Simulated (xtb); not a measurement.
## Energy and gradient calculation of CH7AsSSi (charge +1)

The run: energy and gradient calculation of CH7AsSSi, charge +1, multiplicity 2. Method and program: GFN0-xTB (xtb 6.7.1).

The geometry is that of the parent species in another charge or spin state. The geometry comes from this level: GFN2-xTB.

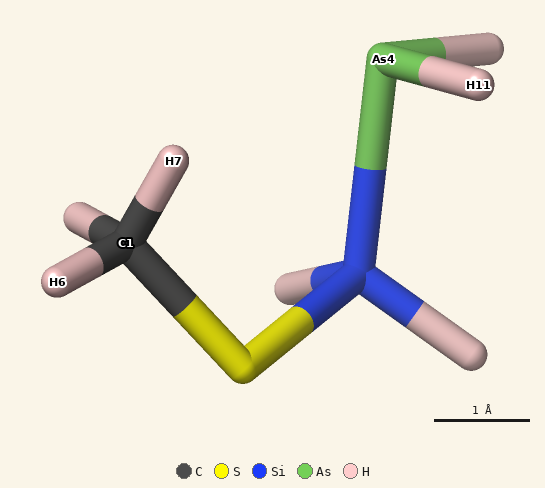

**Figure 1.** The structure (stick view, seen at a tilt; atoms are numbered from 1 in the order of the input). Bond lengths as drawn: As–H 1.50 Å, As–Si 2.33 Å, C–H 1.09 Å, C–S 1.82 Å, H–Si 1.46 to 1.47 Å and S–Si 2.16 Å.

Results in brief:

| quantity | value |
| --- | --- |
| outcome | converged |
| electrons treated | 25 |
| total energy | −11.854488 hartree |
| dispersion energy | −0.002835 hartree |
| basis functions | 48 |
| largest force | 1.874 eV/Å |
| hardware | 1 thread of Intel Xeon (Granite Rapids), 96 GiB of memory available, shared host |
| peak memory | 0.07 GiB |

The input (input.xyz):
```
11
CH7AsSSi
C      0.16937     1.88686     0.50032
S     -0.98712     0.72848     1.29275
Si    -0.89923    -0.89251    -0.12587
As     1.26502    -1.19403    -0.93925
H     -0.16610     2.10769    -0.51031
H      0.16934     2.79390     1.09583
H      1.17098     1.45411     0.48739
H     -1.52141    -1.97950     0.62583
H     -1.79535    -0.51004    -1.22892
H      0.87972    -2.52019    -1.51564
H      1.71478    -1.87477     0.31787
```

File .CHRG:
```
1
```

File .UHF:
```
1
```

Launch command:
```bash
xtb --gfn 0 --json --grad -- input.xyz > out.txt 2> xtb.err
```

The program's output:
```
* xtb version 6.7.1
   ID    Z sym.   atoms
    1    6 C      1
    2   16 S      2
    3   14 Si     3
    4   33 As     4
    5    1 H      5-11

           -------------------------------------------------
          |                Calculation Setup                |
           -------------------------------------------------

          program call               : xtb --gfn 0 --json --grad -- input.xyz
          coordinate file            : input.xyz
          omp threads                :                     1

           -------------------------------------------------
          |                 G F N 0 - x T B                 |
           -------------------------------------------------

      * Hamiltonian:
        H0-scaling (s, p, d)           2.000000    2.486800    2.270000
        zeta-weighting                 1.000000
      * Dispersion:
        s8                             2.850000
        a1                             0.800000
        a2                             4.600000
        s9                             0.000000
      * Repulsion:
        kExp                           1.500000
        rExp                           1.000000
      * Coulomb:
        alpha                          0.000000
        third order                    atomic
        anisotropic                    false
      * Polar bond correction:
        rad-shift                      0.053700
        strength                      -0.012900
        en-exp                         3.484700
        en-scale                       0.509700

          ...................................................
          :                      SETUP                      :
          :.................................................:
          :  # basis functions                  48          :
          :  # atomic orbitals                  45          :
          :  # shells                           25          :
          :  # electrons                        25          :
          :  electronic temp.          300.0000000     K    :
          :  accuracy                    1.0000000          :
          :  -> integral cutoff          0.2500000E+02      :
          :  -> integral neglect         0.1000000E-07      :
          ...................................................
  Checking positiv definite overlap ...  done.

         #    Occupation            Energy/Eh            Energy/eV
      -------------------------------------------------------------
         1        2.0000           -0.7450120             -20.2728
       ...           ...                  ...                  ...
         7        2.0000           -0.4953458             -13.4790
         8        2.0000           -0.4889838             -13.3059
         9        2.0000           -0.4755652             -12.9408
        10        2.0000           -0.4667217             -12.7001
        11        2.0000           -0.4326419             -11.7728
        12        1.9988           -0.4120583             -11.2127
        13        1.0012           -0.3993403             -10.8666 (HOMO)
        14                         -0.2507406              -6.8230 (LUMO)
        15                         -0.2433320              -6.6214
        16                         -0.2312693              -6.2932
        17                         -0.2190839              -5.9616
        18                         -0.1910914              -5.1999
       ...                                ...                  ...
        45                          1.5978452              43.4796
      -------------------------------------------------------------
                  HL-Gap            0.1485997 Eh            4.0436 eV
             Fermi-level            0.0000000 Eh            0.0000 eV

 EHT (total)                   0 d,  0 h,  0 min,  0.005 sec
 EHT setup                      ...        0 min,  0.000 sec (  1.513%)
 Coordination number            ...        0 min,  0.000 sec (  0.847%)
 EEQ model density              ...        0 min,  0.000 sec (  0.883%)
 D4 Dispersion                  ...        0 min,  0.000 sec (  2.925%)
 Integral evaluation            ...        0 min,  0.002 sec ( 32.219%)
 Cholesky factorization         ...        0 min,  0.000 sec (  1.155%)
 Zeroth order Hamiltonian       ...        0 min,  0.001 sec (  9.832%)
 Gradient calculation           ...        0 min,  0.002 sec ( 47.477%)

         :::::::::::::::::::::::::::::::::::::::::::::::::::::
         ::                     SUMMARY                     ::
         :::::::::::::::::::::::::::::::::::::::::::::::::::::
         :: total energy             -11.854487688433 Eh    ::
         :: gradient norm              0.047693007308 Eh/a0 ::
         :: HOMO-LUMO gap              4.043604214771 eV    ::
         ::.................................................::
         :: H0 energy                -13.276715439882 Eh    ::
         :: repulsion energy           0.116036270006 Eh    ::
         :: electrostat energy         1.309026437733 Eh    ::
         :: -> Gsolv                   0.000000000000 Eh    ::
         ::    -> Gsasa                0.000000000000 Eh    ::
         ::    -> Gshift               0.000000000000 Eh    ::
         :: dispersion energy         -0.002834956291 Eh    ::
         :: short-range corr.          0.000000000000 Eh    ::
         :: add. restraining           0.000000000000 Eh    ::
         :: total charge               1.000000000000 e     ::
         :::::::::::::::::::::::::::::::::::::::::::::::::::::

           -------------------------------------------------
          |                Property Printout                |
           -------------------------------------------------

    * Orbital Energies and Occupations

         #    Occupation            Energy/Eh            Energy/eV
      -------------------------------------------------------------
         1        2.0000           -0.7450120             -20.2728
         2        2.0000           -0.6382137             -17.3667
         3        2.0000           -0.6203426             -16.8804
         4        2.0000           -0.5968746             -16.2418
         5        2.0000           -0.5344880             -14.5442
         6        2.0000           -0.5324387             -14.4884
         7        2.0000           -0.4953458             -13.4790
         8        2.0000           -0.4889838             -13.3059
         9        2.0000           -0.4755652             -12.9408
        10        2.0000           -0.4667217             -12.7001
        11        2.0000           -0.4326419             -11.7728
        12        1.9988           -0.4120583             -11.2127
        13        1.0012           -0.3993403             -10.8666 (HOMO)
        14                         -0.2507406              -6.8230 (LUMO)
        15                         -0.2433320              -6.6214
        16                         -0.2312693              -6.2932
        17                         -0.2190839              -5.9616
        18                         -0.1910914              -5.1999
        19                         -0.1395979              -3.7987
        20                         -0.1215389              -3.3072
        21                         -0.1055926              -2.8733
        22                         -0.1030827              -2.8050
        23                         -0.1000173              -2.7216
        24                         -0.0914924              -2.4896
       ...                                ...                  ...
        45                          1.5978452              43.4796
      -------------------------------------------------------------
                  HL-Gap            0.1485997 Eh            4.0436 eV
             Fermi-level            0.0000000 Eh            0.0000 eV

     #   Z          covCN         q      C6AA      α(0)
     1   6 C        3.745    -0.428    33.593     8.366
     2  16 S        1.845     0.060   136.129    19.672
     3  14 Si       3.636     0.445   139.656    21.877
     4  33 As       2.870    -0.065   238.780    28.078
     5   1 H        0.925     0.217     1.018     1.578
     6   1 H        0.925     0.260     0.841     1.434
     7   1 H        0.924     0.211     1.044     1.598
     8   1 H        0.919     0.012     2.855     2.643
     9   1 H        0.916     0.013     2.849     2.640
    10   1 H        0.972     0.142     1.440     1.875
    11   1 H        0.972     0.133     1.509     1.920

 Mol. C6AA /au·bohr⁶  :       2842.252511
 Mol. C8AA /au·bohr⁸  :     142727.465965
 Mol. α(0) /au        :         91.680639

Wiberg/Mayer (AO) data.
largest (>0.10) Wiberg bond orders for each atom

 ---------------------------------------------------------------------------
     #   Z sym  total        # sym  WBO       # sym  WBO       # sym  WBO
 ---------------------------------------------------------------------------
     1   6 C    3.961 --     2 S    0.986     5 H    0.975     6 H    0.974
                             7 H    0.964
     2  16 S    2.270 --     3 Si   1.059     1 C    0.986     4 As   0.160
     3  14 Si   3.563 --     2 S    1.059     8 H    0.859     9 H    0.853
                             4 As   0.645
     4  33 As   2.777 --    10 H    0.941    11 H    0.939     3 Si   0.645
                             2 S    0.160
     5   1 H    0.982 --     1 C    0.975
     6   1 H    0.986 --     1 C    0.974
     7   1 H    0.977 --     1 C    0.964
     8   1 H    0.924 --     3 Si   0.859
     9   1 H    0.926 --     3 Si   0.853
    10   1 H    0.976 --     4 As   0.941
    11   1 H    0.977 --     4 As   0.939
 ---------------------------------------------------------------------------

Topologies differ in total number of bonds
Writing topology from bond orders to xtbtopo.mol

 dipole moment from electron density (au)
     X       Y       Z
   1.2267  -1.3678  -1.4220  total (Debye):    5.905

           -------------------------------------------------
          | TOTAL ENERGY              -11.854487688433 Eh   |
          | GRADIENT NORM               0.047693007308 Eh/α |
          | HOMO-LUMO GAP               4.043604214771 eV   |
           -------------------------------------------------

------------------------------------------------------------------------
------------------------------------------------------------------------
 total:
 *  cpu-time:     0 d,  0 h,  0 min,  0.017 sec
 * ratio c/w:     1.000 speedup
 SCF:
 *  cpu-time:     0 d,  0 h,  0 min,  0.005 sec
 * ratio c/w:     1.000 speedup
```

Standard error:
```
normal termination of xtb
```
